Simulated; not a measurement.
# Sn on Mg(0001): the two faces of one slab

A Mg(0001) slab of 4 atomic planes with 0.25 of a monolayer of Sn on its upper face alone (a = 3.190 Å in the plane for the 1 × 1 cell; the run's own cell, to which the k-points belong, is 2 × 2). Each panel weighs the states by their share in the outer region on that side and the vacuum beyond, unfolded onto the zone of the 1 × 1 surface cell. Computed with PBE (a plane-wave cutoff of 420 eV and 6 × 6 × 1 k-points). Zero is the Fermi level.

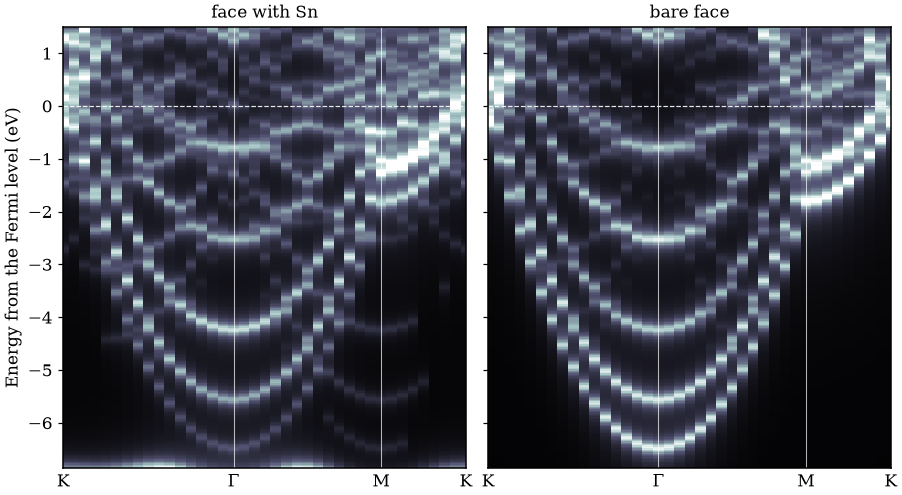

Some levels keep to one side. These, for example, have over 60 % of the weight in the outer layers of one face and under 10 % in those of the other:

```
     held by  point  energy (eV)  share there (%)  share at the other face (%)
face with Sn      K         1.30               71                            8
   bare face      K         0.40               79                            7
```

The region with Sn holds one atomic plane of Mg and that of the other face two, so Mg's own bands carry less weight in the former. For comparison, half of the levels shown have more than 32 % of their weight in the outer layers with Sn and more than 39 % in those of the other face. In so thin a slab bulk bands appear as separate lines too, which reach both faces. Empty levels, the lowest ones included, can lie mostly in the vacuum beyond the atoms, which counts to the nearer face. For this picture levels are drawn 160 meV wide (full width at half height); bright means much weight. Each panel has its own colour scale. Spin–orbit coupling is left out; with Sn it would split and shift some states.

Run time: 2.2 min on 8 threads of Arm Neoverse V1, shared host (SCF, states at listed k-points, fields at the nuclei and DOS, PBE, Mg16Sn, 17 atoms, k-mesh 6×6×1, cutoff 420 eV).
